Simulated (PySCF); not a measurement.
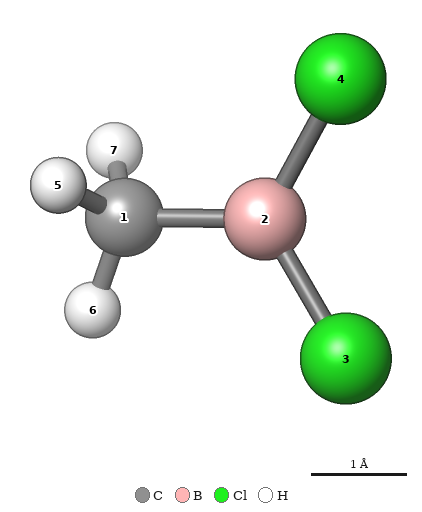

This is the input geometry for a relaxation of CH₃BCl₂. The picture is a ball-and-stick view, seen at a tilt.

The start comes from GFN2-xTB.

The calculation used PBE0-D3(BJ)/def2-SVP geometry optimisation, gas phase in PySCF 2.14.0, density-fitted response routines.

```xyz
7

C    -0.7342   -0.1868   -0.0173
B     0.8031    0.1825   -0.0113
Cl    2.0235   -1.0266   -0.0002
Cl    1.3004    1.8297   -0.0015
H    -1.1970    0.0940    0.9284
H    -0.9145   -1.2475   -0.1673
H    -1.2745    0.3644   -0.7850
```

> What does the optimiser find from here?

After 4 geometry steps the energy has fallen by 5.08 kJ/mol. The largest move after the best rigid fit is that of Cl4, 0.030 Å. Largest moves by element: Cl 0.030 Å, H 0.028 Å, B 0.025 Å, C 0.010 Å. Among the contacts that change: B2–Cl4 1.721 → 1.757 Å, B2–Cl3 1.718 → 1.753 Å, C1–B2 1.581 → 1.557 Å, C1–H5 1.090 → 1.104 Å. Cost: 9.5 s on 1 thread of Arm Neoverse V1 (shared host).

History of the run:

| step | E − E(0), kJ/mol |
| --- | --- |
| 0 | 0.00 |
| 1 | -4.75 |
| 2 | -4.94 |
| 3 | -5.08 |
| 4 | -5.08 |

Final geometry:

```xyz
7

C    -0.7328   -0.1948   -0.0235
B     0.7792    0.1756   -0.0144
Cl    2.0335   -1.0496    0.0045
Cl    1.2878    1.8570    0.0022
H    -1.1758    0.1076    0.9416
H    -0.9170   -1.2671   -0.1695
H    -1.2682    0.3811   -0.7950
```
